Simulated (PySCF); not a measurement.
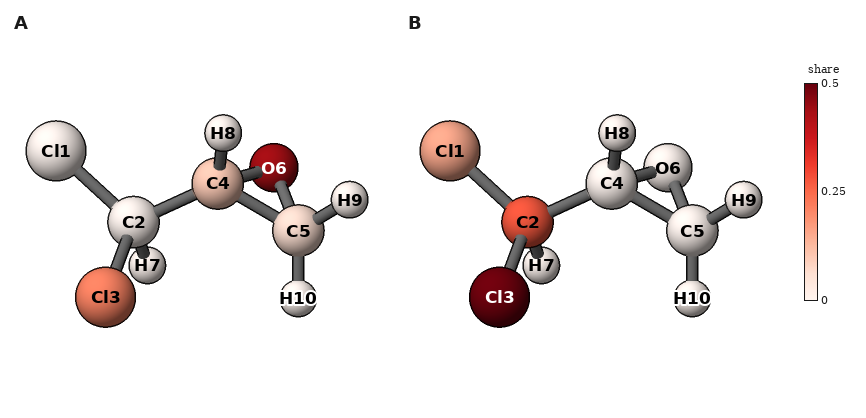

Each panel colours the atoms by their Löwdin share in one orbital (up to four of the largest shares; other atoms are shown as zero). Geometry: a frame of a GFN2-xTB molecular-dynamics simulation, not a minimum. Method: PBE0/def2-SVPD (PySCF 2.14.0).

**The panels show the HOMO, LUMO, in some order. Which is which?**

A: HOMO, −8.43 eV; O6 0.44, Cl3 0.21, C4 0.10, C5 0.06
B: LUMO, −0.27 eV; Cl3 0.49, C2 0.27, Cl1 0.15

Run time: the TDDFT PBE0/def2-SVPD run behind this (10 atoms in its input) needed 11 s (wall time) on one thread of Intel Xeon 6975P-C, with a peak memory of 0.72 GiB. The host was shared, so the time is rough.
